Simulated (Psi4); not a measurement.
Run report: GePH5O, interaction calculation (part 1 of 3)

GePH5O, computed with SAPT(DFT)/jun-cc-pVDZ, RHF (Psi4 1.11).

The geometry comes from this level: GFN2-xTB.

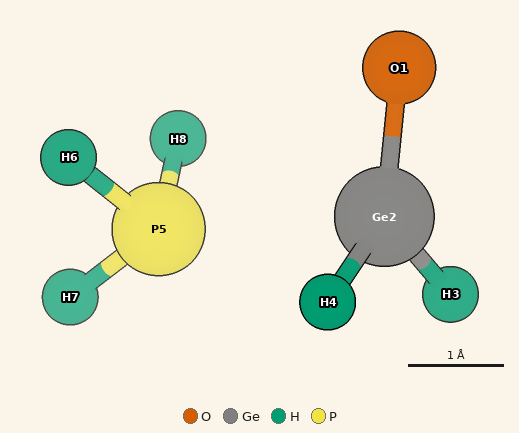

Figure 1. The structure (ball-and-stick view, seen at a tilt; atoms are numbered from 1 in the order of the input). Sticks mark near contacts.

### The input (geh5op.py)
```python
import psi4

psi4.set_memory(1600000000)
psi4.set_num_threads(1)
psi4.core.set_output_file('psi4.out', False)

m = psi4.geometry("""
0 1
O     -1.473110     0.222300     1.851200
Ge    -1.068200     1.056190     0.567870
H     -1.851600     1.032890    -0.738170
H     -0.055770     2.193600     0.580980
--
0 1
P      0.830640    -0.651020    -0.566680
H      1.759300    -0.956900     0.412880
H      1.656390    -1.016470    -1.618310
H      0.202360    -1.880590    -0.489770
units angstrom
symmetry c1
no_reorient
no_com
""")

options = {'basis': 'jun-cc-pVDZ', 'reference': 'rhf', 'scf_type': 'df', 'sapt_dft_functional': 'pbe0', 'sapt_dft_grac_shift_a': 0.2, 'sapt_dft_grac_shift_b': 0.136, 'r_convergence': 1e-09, 'df_scf_guess': False, 'df_basis_scf': 'def2-universal-jkfit'}
psi4.set_options(options)

energy_value = psi4.energy('sapt(dft)')
print(f'total energy {energy_value:.8f} hartree = {energy_value * 27.211386:.5f} eV')
for k, v in sorted(psi4.core.scalar_variables().items()):
    print(f'{k:45s} {v:18.10f}')
```

Machine: 1 thread of AMD EPYC (Zen 3), 24 GiB of memory available, shared host.

Command:
```bash
python geh5op.py
```

### Log
```
---------------------------------------------------------
                            SAPT(DFT) Procedure

         ---------------------------------------------------------

Warning! The default value of SAPT_DFT_EXCH_DISP_SCALE_SCHEME has changed from DISP to FIXED. Please be careful comparing results with earlier versions.

  ==> Algorithm <==

   SAPT DFT Functional             PBE0
   Monomer A GRAC Shift        0.200000
   Monomer B GRAC Shift        0.136000
   Delta HF                        True
   JK Algorithm                      DF

   Required computations:
     HF   (Dimer)
     HF   (Monomer A)
     HF   (Monomer B)
     DFT  (Monomer A)
     DFT  (Monomer B)

   => Loading Basis Set <=

    Name: JUN-CC-PVDZ
    Role: ORBITAL
    Keyword: BASIS

         ---------------------------------------------------------
                         SAPT(DFT): delta HF Dimer
         ---------------------------------------------------------
                                   SCF
                              RHF Reference
                        1 Threads,   1525 MiB Core
         ---------------------------------------------------------

  ==> Geometry <==

    Molecular point group: c1
    Full point group: C1

    Geometry (in Angstrom), charge = 0, multiplicity = 1:

       Center              X                  Y                   Z               Mass
    ------------   -----------------  -----------------  -----------------  -----------------
         O           -1.473110000000     0.222300000000     1.851200000000    15.994914619570
         GE          -1.068200000000     1.056190000000     0.567870000000    73.921177761000
         H           -1.851600000000     1.032890000000    -0.738170000000     1.007825032230
         H           -0.055770000000     2.193600000000     0.580980000000     1.007825032230
         P            0.830640000000    -0.651020000000    -0.566680000000    30.973761998420
         H            1.759300000000    -0.956900000000     0.412880000000     1.007825032230
         H            1.656390000000    -1.016470000000    -1.618310000000     1.007825032230
         H            0.202360000000    -1.880590000000    -0.489770000000     1.007825032230

  Running in c1 symmetry.

  Rotational constants: A =      0.41989  B =      0.05347  C =      0.04887 [cm^-1]
  Rotational constants: A =  12587.97764  B =   1602.93454  C =   1465.12126 [MHz]
  Nuclear repulsion =  261.443296882537595

  Charge       = 0
  Multiplicity = 1
  Electrons    = 60
  Nalpha       = 30
  Nbeta        = 30

  ==> Algorithm <==

  SCF Algorithm Type is DF.
  DIIS enabled.
  MOM disabled.
  Fractional occupation disabled.
  Guess Type is SAD.
  Energy threshold   = 1.00e-08
  Density threshold  = 1.00e-08
  Integral threshold = 1.00e-12

  ==> Primary Basis <==

  Basis Set: JUN-CC-PVDZ
    Blend: JUN-CC-PVDZ
    Number of shells: 46
    Number of basis functions: 96
    Number of Cartesian functions: 100
    Spherical Harmonics?: true
    Max angular momentum: 2

   => Loading Basis Set <=

    Name: DEF2-UNIVERSAL-JKFIT
    Role: JKFIT
    Keyword: DF_BASIS_SCF

  ==> Integral Setup <==

  DFHelper Memory: AOs need 0.043 GiB; user supplied 1.118 GiB.
  SCF_SUBTYPE=INCORE selected. In-core MEM_DF algorithm will be used.
  Using in-core AOs.

  ==> MemDFJK: Density-Fitted J/K Matrices <==

    J tasked:                   Yes
    K tasked:                   Yes
    wK tasked:                   No
    Memory [MiB]:              1144
    Algorithm:                 Core
    Schwarz Cutoff:           1E-12
    Mask sparsity (%):       0.6727
    Fitting Condition:        1E-10

   => Auxiliary Basis Set <=

  Basis Set: DEF2-UNIVERSAL-JKFIT
    Blend: DEF2-UNIVERSAL-JKFIT
    Number of shells: 153
    Number of basis functions: 561
    Number of Cartesian functions: 719
    Spherical Harmonics?: true
    Max angular momentum: 5

  Minimum eigenvalue in the overlap matrix is 2.8431660029E-03.
  Reciprocal condition number of the overlap matrix is 4.7329638627E-04.
    Using symmetric orthogonalization.

  ==> Pre-Iterations <==

  SCF Guess: Superposition of Atomic Densities via on-the-fly atomic UHF (no occupation information).

   -------------------------
    Irrep   Nso     Nmo
   -------------------------
     A         96      96
   -------------------------
    Total      96      96
   -------------------------

  ==> Iterations <==

                           Total Energy        Delta E     RMS |[F,P]|

   @DF-RHF iter SAD: -2489.23874800446401   -2.48924e+03   0.00000e+00
   @DF-RHF iter   1: -2493.06394574161823   -3.82520e+00   1.19391e-02 ADIIS/DIIS
   @DF-RHF iter   2: -2493.64891396661051   -5.84968e-01   5.51564e-03 ADIIS/DIIS
   @DF-RHF iter   3: -2493.75987091015077   -1.10957e-01   2.01413e-03 ADIIS/DIIS
   @DF-RHF iter   4: -2493.77507545142407   -1.52045e-02   4.72500e-04 ADIIS/DIIS
   @DF-RHF iter   5: -2493.77670796461416   -1.63251e-03   7.25010e-05 DIIS
   @DF-RHF iter   6: -2493.77678517528830   -7.72107e-05   1.61683e-05 DIIS
   @DF-RHF iter   7: -2493.77678982454790   -4.64926e-06   4.80547e-06 DIIS
   @DF-RHF iter   8: -2493.77679022030179   -3.95754e-07   1.94239e-06 DIIS
   @DF-RHF iter   9: -2493.77679030245326   -8.21515e-08   5.68084e-07 DIIS
   @DF-RHF iter  10: -2493.77679031018033   -7.72707e-09   1.33239e-07 DIIS
   @DF-RHF iter  11: -2493.77679031051957   -3.39242e-10   4.62538e-08 DIIS
   @DF-RHF iter  12: -2493.77679031056232   -4.27463e-11   1.12822e-08 DIIS
   @DF-RHF iter  13: -2493.77679031056550   -3.18323e-12   2.88184e-09 DIIS
  Energy and wave function converged.

  ==> Post-Iterations <==

    Orbital Energies [Eh]
    ---------------------

    Doubly Occupied:

       1A   -405.303826     2A    -79.990255     3A    -52.206501
       4A    -46.297149     5A    -46.294542     6A    -46.293199
       7A    -20.487316     8A     -7.536331     9A     -7.231545
      10A     -5.430575    11A     -5.430551    12A     -5.429236
      13A     -5.210168    14A     -5.204490    15A     -5.203795
      16A     -1.683378    17A     -1.675489    18A     -1.673095
      19A     -1.672136    20A     -1.672017    21A     -1.203568
      22A     -0.912701    23A     -0.696336    24A     -0.571022
      25A     -0.567937    26A     -0.517603    27A     -0.476014
      28A     -0.466125    29A     -0.399746    30A     -0.397821

    Virtual:

      31A      0.038739    32A      0.046627    33A      0.067059
      34A      0.068329    35A      0.090071    36A      0.091059
      37A      0.102575    38A      0.112069    39A      0.137690
      40A      0.144946    41A      0.174455    42A      0.214409
      43A      0.245562    44A      0.258885    45A      0.269728
      46A      0.306813    47A      0.317431    48A      0.338181
      49A      0.413889    50A      0.463616    51A      0.500633
      52A      0.513096    53A      0.532459    54A      0.545903
      55A      0.559552    56A      0.589735    57A      0.639759
      58A      0.653644    59A      0.664743    60A      0.682701
      61A      0.722129    62A      0.748010    63A      0.765618
      64A      0.783277    65A      0.853210    66A      0.878296
      67A      0.972670    68A      1.011219    69A      1.126052
      70A      1.167583    71A      1.207696    72A      1.256405
      73A      1.458858    74A      1.496377    75A      1.534297
      76A      1.573339    77A      1.595029    78A      1.607364
      79A      1.649577    80A      1.691938    81A      1.723417
      82A      1.807745    83A      1.821092    84A      1.920452
      85A      1.930620    86A      2.106446    87A      2.228957
      88A      2.250604    89A      2.343854    90A      2.369677
      91A      2.398129    92A      3.052004    93A      3.067341
      94A      3.147669    95A      3.237313    96A      3.569376

    Final Occupation by Irrep:
              A
    DOCC [    30 ]
    NA   [    30 ]
    NB   [    30 ]

  @DF-RHF Final Energy: -2493.77679031056550

   => Energetics <=

    Nuclear Repulsion Energy =            261.4432968825375951
    One-Electron Energy =               -3994.1712421557126618
    Two-Electron Energy =                1238.9511549626092801
    Total Energy =                      -2493.7767903105659570

Computation Completed

Properties will be evaluated at   0.000000,   0.000000,   0.000000 [a0]

Properties computed using the SCF density matrix

 Multipole Moments:

 ------------------------------------------------------------------------------------
     Multipole            Electronic (a.u.)      Nuclear  (a.u.)        Total (a.u.)
 ------------------------------------------------------------------------------------

 L = 1.  Multiply by 2.5417464519 to convert [e a0] to [Debye]
 Dipole X            :         61.3741121          -60.0876216            1.2864905
 Dipole Y            :        -47.4173499           47.5903147            0.1729648
 Dipole Z            :        -44.6986037           42.7623290           -1.9362747
 Magnitude           :                                                    2.3311230

 ------------------------------------------------------------------------------------

	total time  =          3 seconds =       0.05 minutes

   => Loading Basis Set <=

    Name: JUN-CC-PVDZ
    Role: ORBITAL
    Keyword: BASIS

         ---------------------------------------------------------
                       SAPT(DFT): delta HF Monomer A
         ---------------------------------------------------------
                                   SCF
                              RHF Reference
                        1 Threads,   1525 MiB Core
         ---------------------------------------------------------

  ==> Geometry <==

    Molecular point group: c1
    Full point group: C1

    Geometry (in Angstrom), charge = 0, multiplicity = 1:

       Center              X                  Y                   Z               Mass
    ------------   -----------------  -----------------  -----------------  -----------------
         O           -1.473110000000     0.222300000000     1.851200000000    15.994914619570
         GE          -1.068200000000     1.056190000000     0.567870000000    73.921177761000
         H           -1.851600000000     1.032890000000    -0.738170000000     1.007825032230
         H           -0.055770000000     2.193600000000     0.580980000000     1.007825032230
      Gh(P)           0.830640000000    -0.651020000000    -0.566680000000    30.973761998420
      Gh(H)           1.759300000000    -0.956900000000     0.412880000000     1.007825032230
      Gh(H)           1.656390000000    -1.016470000000    -1.618310000000     1.007825032230
      Gh(H)           0.202360000000    -1.880590000000    -0.489770000000     1.007825032230

  Running in c1 symmetry.

  Rotational constants: A =      0.41989  B =      0.05347  C =      0.04887 [cm^-1]
  Rotational constants: A =  12587.97764  B =   1602.93454  C =   1465.12126 [MHz]
  Nuclear repulsion =  111.109824321238577

  Charge       = 0
  Multiplicity = 1
  Electrons    = 42
  Nalpha       = 21
  Nbeta        = 21

   => Loading Basis Set <=

    Name: DEF2-UNIVERSAL-JKFIT
    Role: JKFIT
    Keyword: DF_BASIS_SCF

  Using user-supplied JK object.

Re-using passed JK object instead of rebuilding
  ==> Integral Setup <==

  Minimum eigenvalue in the overlap matrix is 2.8431660029E-03.
  Reciprocal condition number of the overlap matrix is 4.7329638627E-04.
    Using symmetric orthogonalization.

  ==> Iterations <==

                           Total Energy        Delta E     RMS |[F,P]|

   @DF-RHF iter SAD: -2146.86563384495912   -2.14687e+03   0.00000e+00
   @DF-RHF iter   1: -2150.85492948341562   -3.98930e+00   1.04605e-02 ADIIS/DIIS
   @DF-RHF iter   2: -2151.27396262983166   -4.19033e-01   2.90426e-03 ADIIS/DIIS
   @DF-RHF iter   3: -2151.29925978910933   -2.52972e-02   5.06120e-04 ADIIS/DIIS
   @DF-RHF iter   4: -2151.30018626041374   -9.26471e-04   3.15632e-04 ADIIS/DIIS
   @DF-RHF iter   5: -2151.30064701491938   -4.60755e-04   5.37223e-05 DIIS
   @DF-RHF iter   6: -2151.30067976843247   -3.27535e-05   1.93774e-05 DIIS
   @DF-RHF iter   7: -2151.30068931502365   -9.54659e-06   6.32893e-06 DIIS
   @DF-RHF iter   8: -2151.30069039441969   -1.07940e-06   1.53144e-06 DIIS
   @DF-RHF iter   9: -2151.30069044609399   -5.16743e-08   4.27648e-07 DIIS
   @DF-RHF iter  10: -2151.30069044992706   -3.83307e-09   7.25822e-08 DIIS
   @DF-RHF iter  11: -2151.30069045004393   -1.16870e-10   1.34216e-08 DIIS
   @DF-RHF iter  12: -2151.30069045005166   -7.73070e-12   5.44744e-09 DIIS
  Energy and wave function converged.

  ==> Post-Iterations <==

    Final Occupation by Irrep:
              A
    DOCC [    21 ]
    NA   [    21 ]
    NB   [    21 ]

  @DF-RHF Final Energy: -2151.30069045005166

   => Energetics <=

    Nuclear Repulsion Energy =            111.1098243212385768
    One-Electron Energy =               -3219.9644089199491646
    Two-Electron Energy =                 957.5538941486588556
    Total Energy =                      -2151.3006904500516612

Computation Completed

Properties will be evaluated at   0.000000,   0.000000,   0.000000 [a0]

Properties computed using the SCF density matrix

 Multipole Moments:

 ------------------------------------------------------------------------------------
     Multipole            Electronic (a.u.)      Nuclear  (a.u.)        Total (a.u.)
 ------------------------------------------------------------------------------------
```

Timing: the Psi4 run behind this (8 atoms in its input) took 52 s of wall time on one thread of AMD EPYC 7B13 (Zen 3). The machine was shared with other jobs, which can slow a run.
